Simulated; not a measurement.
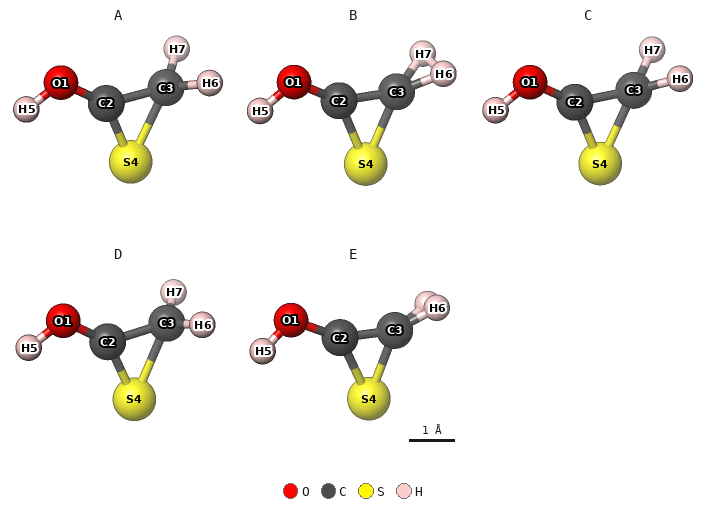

5 geometries from one relaxation of C₂H₃OS (charge +1), in shuffled order. A ball-and-stick model, seen at a tilt.



Level of theory: RKS PBE-D4/def2-SVP. (force threshold 0.03 eV/Å; at most 250 steps)

> Order the frames from highest to lowest energy.

E, B, C, A, D. They are steps 0, 2, 3, 4, 10, at +182.8 kcal/mol, +64.6 kcal/mol, +30.8 kcal/mol, +9.70 kcal/mol relative to the last. The largest move after the best rigid fit is that of H6, 0.73 Å. Largest moves by element: H 0.73 Å, C 0.26 Å, O 0.17 Å, S 0.11 Å. Some distances before and after: H6–H7 0.541 → 1.885 Å, C2–S4 1.834 → 1.661 Å, C2–C3 1.282 → 1.445 Å, C3–S4 1.800 → 1.934 Å. Bonds break: H6–H7 (0.54 → 1.89 Å). Among the angles between lasting bonds that change: H6–C3–H7 29.3° → 116.8°, C2–C3–H6 154.6° → 119.6°, C2–C3–H7 148.1° → 119.6°. Among other motions, torsion angles change about O1–C2 by about 20°. The energy falls by 182.8 kcal/mol in 10 geometry steps. Largest force component: 22 eV/Å at the start, 0.013 eV/Å at the end. The run took 10 s on 2 threads of Arm Neoverse V2, on a shared host.
